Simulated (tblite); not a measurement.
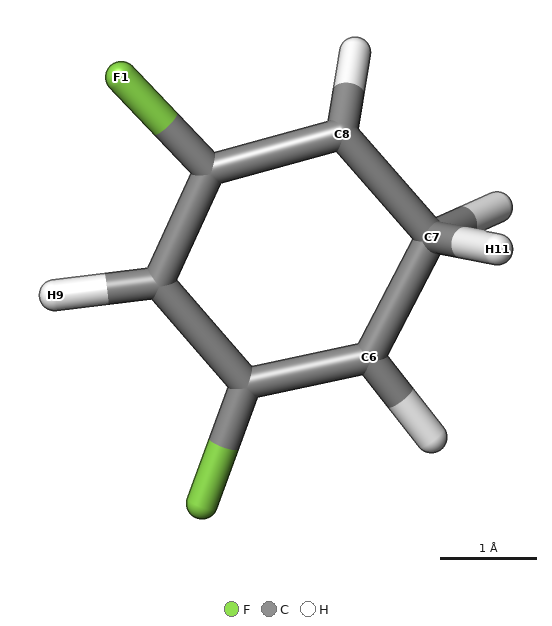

**Figure 1.** The starting structure (stick view, seen at a tilt; atoms are numbered from 1 in the order of the input). Bond lengths as drawn: C–C 1.32 to 1.47 Å, C–F 1.37 to 1.38 Å and C–H 1.09 to 1.14 Å.

## Run report: C$_{6}$H$_{5}$F$_{2}$, geometry relaxation

C$_{6}$H$_{5}$F$_{2}$, multiplicity 2, SMILES FC1=CC(F)=CC[CH]1, computed with GFN2-xTB geometry optimisation, gas phase (tblite 0.8.0).

It belongs to a series of runs on one base structure; here: H added to aryl C.

Output
```
step      E/eV     max force
  0    -673.48557    3.299
  1    -673.83911    2.080
  2    -673.99455    1.525
  3    -674.27199    1.155
  4    -674.34711    0.668
  5    -674.39066    0.557
  6    -674.46162    0.790
  7    -674.51076    0.681
  8    -674.54436    0.413
  9    -674.56603    0.336
 10    -674.58199    0.483
 11    -674.59712    0.400
 12    -674.60758    0.283
 13    -674.61396    0.222
 14    -674.62023    0.301
 15    -674.62677    0.222
 16    -674.63076    0.183
 17    -674.63383    0.165
 18    -674.63679    0.206
 19    -674.63983    0.157
 20    -674.64230    0.148
 21    -674.64424    0.129
 22    -674.64617    0.164
 23    -674.64818    0.152
 24    -674.64980    0.147
 25    -674.65085    0.112
 26    -674.65151    0.071
 27    -674.65203    0.067
 28    -674.65252    0.074
 29    -674.65304    0.080
 30    -674.65362    0.069
 31    -674.65420    0.074
 32    -674.65475    0.060
 33    -674.65523    0.066
 34    -674.65568    0.080
 35    -674.65611    0.076
 36    -674.65653    0.070
 37    -674.65700    0.084
 38    -674.65763    0.110
 39    -674.65845    0.118
 40    -674.65921    0.083
 41    -674.65967    0.047
 42    -674.65992    0.042
 43    -674.66010    0.038
 44    -674.66026    0.033
 45    -674.66037    0.025
 46    -674.66043    0.018
 47    -674.66048    0.023
 48    -674.66053    0.019
 49    -674.66055    0.012
 50    -674.66057    0.008
```

Trajectory as extended XYZ (Å, eV, eV/Å), 8 of the 51 frames kept, from step=0 to step=50
```
13
Properties=species:S:1:pos:R:3:forces:R:3 step=0 energy=-673.48557
F    -0.0553    2.7207    0.5897   -0.3730  -0.7650   0.0090
C    -0.0148    1.3816    0.2561   -2.3290   1.4740   0.1580
C     1.2169    0.8992    0.1158    2.2810  -0.9450  -0.8830
C     1.3248   -0.4958   -0.2373    1.2270   1.3420   0.3970
F     2.5538   -1.0891   -0.4014   -0.9230   0.6080   0.2120
C     0.2148   -1.1941   -0.3610    0.0660  -2.7370  -0.8230
C    -1.1610   -0.7367   -0.2083   -1.4160  -0.5410  -0.6220
C    -1.2656    0.6896    0.1451    1.3110   0.4000   3.0010
H     2.0785    1.5552    0.2427   -0.2240  -0.3960  -0.0440
H     0.3528   -2.2544   -0.6127   -0.2160   0.3020   0.0320
H    -1.7172   -0.8608   -1.2009    0.5090  -0.2490   0.8830
H    -1.7139   -1.3961    0.5407    0.4980   0.6400  -0.8840
H    -1.8181    0.7811    1.1137   -0.4110   0.8680  -1.4360
13
Properties=species:S:1:pos:R:3:forces:R:3 step=7 energy=-674.51076
F    -0.1285    2.7173    0.6634    0.1130  -0.4290   0.0960
C    -0.0289    1.4027    0.3311   -0.0030  -0.0650  -0.0060
C     1.2422    0.9015   -0.0041   -0.1850  -0.1580   0.3650
C     1.3196   -0.4829   -0.2719   -0.0210   0.1300   0.0720
F     2.5563   -1.0200   -0.3636   -0.0430   0.0600  -0.1700
C     0.2393   -1.2974   -0.4113    0.2750   0.3640   0.2700
C    -1.1226   -0.7642   -0.1634   -0.6690  -0.0020  -0.1260
C    -1.1391    0.6158    0.4089    0.2330   0.1360  -0.3070
H     2.1230    1.5008    0.1790   -0.1040  -0.1160  -0.3040
H     0.3560   -2.3382   -0.6498    0.0340  -0.0750  -0.0200
H    -1.6905   -0.8077   -1.1382    0.2420   0.2250   0.5400
H    -1.7119   -1.4221    0.4988    0.2430  -0.0370  -0.1010
H    -2.0194    0.9950    0.9035   -0.1130  -0.0340  -0.3100
13
Properties=species:S:1:pos:R:3:forces:R:3 step=14 energy=-674.62023
F    -0.1103    2.6749    0.7383    0.0260   0.0330   0.0360
C    -0.0277    1.3791    0.3707    0.0380   0.0490   0.1970
C     1.2414    0.8777    0.0544   -0.0400   0.0410   0.0250
C     1.3230   -0.4867   -0.2478    0.0540   0.0470  -0.0390
F     2.5591   -0.9933   -0.4252    0.0500  -0.0920  -0.1040
C     0.2439   -1.2951   -0.3695    0.1110   0.0910   0.0130
C    -1.1215   -0.7656   -0.1346   -0.2850  -0.0440  -0.0860
C    -1.1504    0.6192    0.4024    0.1060   0.0730  -0.1080
H     2.1255    1.4884    0.0820   -0.0330   0.0570   0.0280
H     0.3636   -2.3253   -0.6450   -0.0080  -0.1520  -0.0010
H    -1.6875   -0.7523   -1.0872    0.0480  -0.1430   0.0340
H    -1.6787   -1.4587    0.5078   -0.0350   0.0490   0.0670
H    -2.0847    1.0382    0.7358   -0.0300  -0.0080  -0.0620
13
Properties=species:S:1:pos:R:3:forces:R:3 step=21 energy=-674.64424
F    -0.0914    2.6672    0.7938   -0.0020  -0.0190   0.0640
C    -0.0155    1.3729    0.4188   -0.0520   0.0340  -0.1130
C     1.2508    0.8749    0.0857   -0.0350   0.0150  -0.0590
C     1.3259   -0.4810   -0.2612    0.0280  -0.0050   0.0390
F     2.5493   -0.9997   -0.4922    0.0540   0.0260  -0.0470
C     0.2460   -1.2930   -0.3592    0.0200   0.0050   0.0120
C    -1.1241   -0.7665   -0.1350   -0.0900  -0.0250  -0.0210
C    -1.1507    0.6342    0.3626   -0.0580   0.0030   0.0350
H     2.1141    1.5144    0.0835    0.0630  -0.0450   0.0810
H     0.3629   -2.3295   -0.6260    0.0120  -0.0280  -0.0140
H    -1.6874   -0.8190   -1.0833   -0.0170   0.0030  -0.0150
H    -1.6832   -1.4270    0.5408    0.0300  -0.0020   0.0780
H    -2.1012    1.0526    0.6540    0.0460   0.0380  -0.0410
13
Properties=species:S:1:pos:R:3:forces:R:3 step=29 energy=-674.65304
F    -0.0912    2.6540    0.8309   -0.0010   0.0120  -0.0300
C    -0.0179    1.3744    0.4076   -0.0240   0.0060  -0.0050
C     1.2494    0.8762    0.0793   -0.0020   0.0020   0.0470
C     1.3253   -0.4774   -0.2727   -0.0010   0.0090  -0.0240
F     2.5496   -0.9826   -0.5306    0.0110  -0.0130   0.0070
C     0.2461   -1.2930   -0.3568    0.0080   0.0080  -0.0460
C    -1.1283   -0.7707   -0.1332   -0.0230   0.0110  -0.0050
C    -1.1560    0.6428    0.3303   -0.0460   0.0110   0.0650
H     2.1246    1.4969    0.1301    0.0390   0.0030   0.0140
H     0.3663   -2.3301   -0.6200    0.0000  -0.0290  -0.0150
H    -1.7013   -0.8555   -1.0733   -0.0140  -0.0140   0.0340
H    -1.6683   -1.4117    0.5790    0.0250   0.0110   0.0010
H    -2.1026    1.0770    0.6119    0.0270  -0.0180  -0.0430
13
Properties=species:S:1:pos:R:3:forces:R:3 step=36 energy=-674.65653
F    -0.0948    2.6608    0.8193    0.0000   0.0000  -0.0160
C    -0.0186    1.3778    0.4078    0.0040  -0.0270   0.0100
C     1.2516    0.8721    0.1015    0.0190   0.0030  -0.0340
C     1.3246   -0.4728   -0.2827   -0.0100  -0.0340   0.0300
F     2.5498   -0.9760   -0.5443   -0.0120  -0.0010   0.0080
C     0.2449   -1.2859   -0.3819   -0.0180  -0.0330   0.0290
C    -1.1287   -0.7715   -0.1301    0.0350   0.0050   0.0130
C    -1.1560    0.6456    0.3224   -0.0350   0.0100  -0.0080
H     2.1362    1.4778    0.1695    0.0070   0.0450   0.0190
H     0.3648   -2.3270   -0.6335    0.0010   0.0180  -0.0680
H    -1.7322   -0.8734   -1.0478    0.0020  -0.0090   0.0170
H    -1.6380   -1.4100    0.6074    0.0090   0.0090   0.0010
H    -2.1079    1.0830    0.5746   -0.0020   0.0150  -0.0010
13
Properties=species:S:1:pos:R:3:forces:R:3 step=43 energy=-674.66010
F    -0.0947    2.6653    0.7911   -0.0070   0.0290   0.0170
C    -0.0181    1.3747    0.4054    0.0030   0.0140  -0.0060
C     1.2566    0.8658    0.1231    0.0040  -0.0130   0.0080
C     1.3270   -0.4755   -0.2764   -0.0070  -0.0170   0.0030
F     2.5484   -0.9811   -0.5503    0.0000   0.0160   0.0140
C     0.2437   -1.2819   -0.3970   -0.0180  -0.0070  -0.0080
C    -1.1277   -0.7745   -0.1175    0.0370  -0.0080   0.0050
C    -1.1590    0.6498    0.3099    0.0120  -0.0130  -0.0140
H     2.1365    1.4769    0.2185   -0.0060  -0.0230  -0.0200
H     0.3601   -2.3107   -0.6991   -0.0060   0.0350  -0.0040
H    -1.7594   -0.9013   -1.0107    0.0000  -0.0210  -0.0110
H    -1.6050   -1.4035    0.6496   -0.0060  -0.0030   0.0070
H    -2.1127    1.0967    0.5357   -0.0050   0.0120   0.0100
13
Properties=species:S:1:pos:R:3:forces:R:3 step=50 energy=-674.66057
F    -0.0963    2.6683    0.7897    0.0000  -0.0020   0.0030
C    -0.0183    1.3768    0.4051   -0.0020  -0.0020  -0.0010
C     1.2559    0.8640    0.1281    0.0000   0.0020   0.0010
C     1.3259   -0.4767   -0.2732    0.0020   0.0050  -0.0050
F     2.5488   -0.9784   -0.5461    0.0010  -0.0030   0.0050
C     0.2427   -1.2812   -0.4008    0.0040   0.0000   0.0040
C    -1.1270   -0.7751   -0.1158    0.0030  -0.0030  -0.0040
C    -1.1588    0.6512    0.3064    0.0010  -0.0050  -0.0030
H     2.1386    1.4709    0.2193    0.0000   0.0000  -0.0030
H     0.3580   -2.3061   -0.7134   -0.0030   0.0010  -0.0010
H    -1.7617   -0.9113   -1.0056   -0.0080   0.0020  -0.0010
H    -1.5999   -1.4018    0.6569    0.0020   0.0060   0.0030
H    -2.1123    1.0999    0.5316   -0.0030  -0.0010   0.0010
```

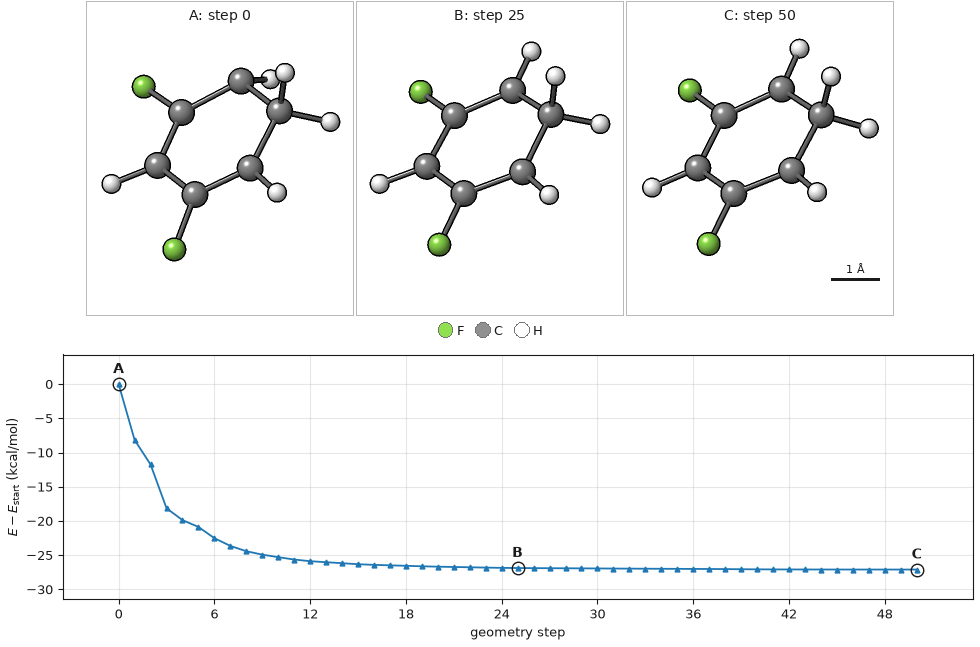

**Figure 2.** Frames of the relaxation (ball-and-stick view, seen at a tilt) above the curves, on which the letters mark them (steps are counted from 0).

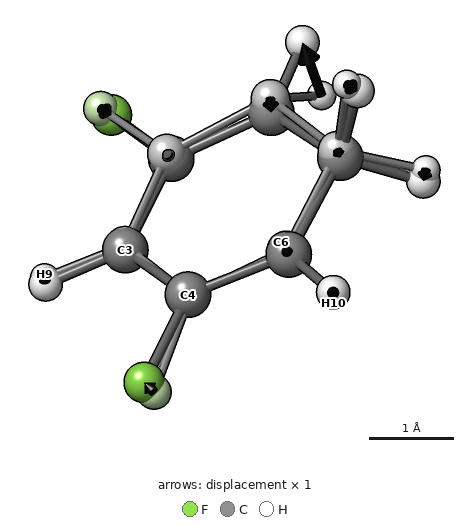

**Figure 3.** Start (faint) and end (solid) with the displacements as black arrows, at true length (ball-and-stick view, seen at a tilt). The two geometries are laid on each other by the best rigid fit. The energy falls by 27.1 kcal/mol in 50 geometry steps. Largest force component: 3 eV/Å at the start, 0.008 eV/Å at the end. H13 moves most after the best rigid fit: 0.73 Å. Largest moves by element: H 0.73 Å, F 0.20 Å, C 0.19 Å. Among the contacts that change: C2–C8 1.434 → 1.355 Å, C2–C3 1.330 → 1.401 Å, C7–H11 1.145 → 1.101 Å, C3–C4 1.443 → 1.401 Å. Among the angles that change: C2–C8–H13 108.9° → 120.4°, C7–C8–H13 108.8° → 118.5°, C4–C6–C7 128.3° → 121.1°. (Atoms are counted from 1 in the order of the input.)

This output came from the following input.

Input
```
{"job": {"kind": "relax", "xc": "GFN2-xTB", "basis": "xTB"}, "charge": 0, "multiplicity": 2}
F     -0.055300     2.720700     0.589700
C     -0.014800     1.381600     0.256100
C      1.216900     0.899200     0.115800
C      1.324800    -0.495800    -0.237300
F      2.553800    -1.089100    -0.401400
C      0.214800    -1.194100    -0.361000
C     -1.161000    -0.736700    -0.208300
C     -1.265600     0.689600     0.145100
H      2.078500     1.555200     0.242700
H      0.352800    -2.254400    -0.612700
H     -1.717200    -0.860800    -1.200900
H     -1.713900    -1.396100     0.540700
H     -1.818100     0.781100     1.113700
```

The first line tells a small driver script what to run in tblite; the rest is the geometry in Å.

Run as:
```bash
OMP_NUM_THREADS=1 python <driver script> task.json out
```

Results in brief

```tsv
quantity	value
outcome	converged
total energy	−674.6606 eV
hardware	1 CPU thread, shared host
peak memory	0.18 GiB
```

The GFN2-xTB geometry optimisation behind this (13 atoms in its input) took 0.21 s of wall time on one thread of Arm Neoverse V2. The machine was shared with other jobs, which can slow a run.
